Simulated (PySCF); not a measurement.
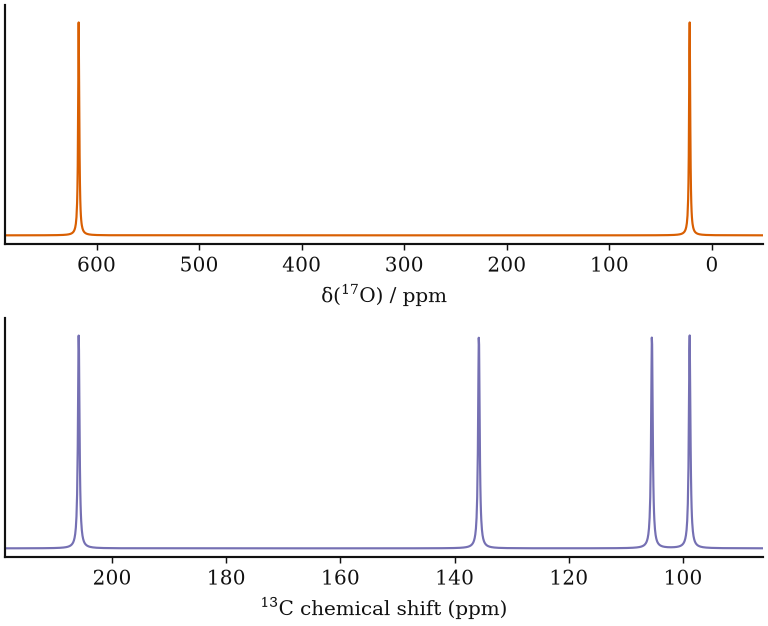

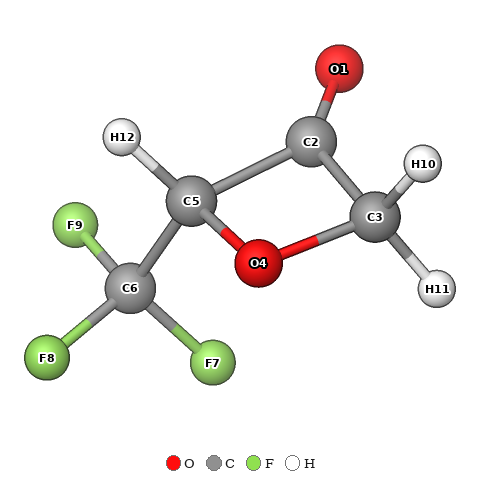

Spectrum and numbered structure of C₄H₃F₃O₂, SMILES O=C1CO[C@@H]1C(F)(F)F. GIAO shifts, WP04/pcSseg-2 in PySCF, at a PBE0-D3(BJ)/def2-SVP geometry (no frequency check), against H₂O for ¹⁷O and TMS for ¹³C computed at the same level (¹⁷O: a single water molecule, while the usual scale starts at liquid water and gives values some tens of ppm lower). Gas phase, fully decoupled, line heights follow the number of nuclei, widths are arbitrary (no quadrupolar broadening); values of one conformer, averaged over methyl-type rotors and exact or near symmetry.

**Assign the ¹⁷O signals to the numbered atoms.**

| δ (ppm) | nuclei | atoms |
| --- | --- | --- |
| 617.4 | 1 | O1 |
| 21.8 | 1 | O4 |

**Which atoms give which ¹³C line?**

```csv
δ (ppm),nuclei,atoms
205.8,1,C2
135.8,1,C6
105.4,1,C5
98.8,1,C3
```

Cost: the WP04/pcSseg-2 NMR shielding run behind this (12 atoms in its input) took 72 s of wall time on one thread (processor not recorded).
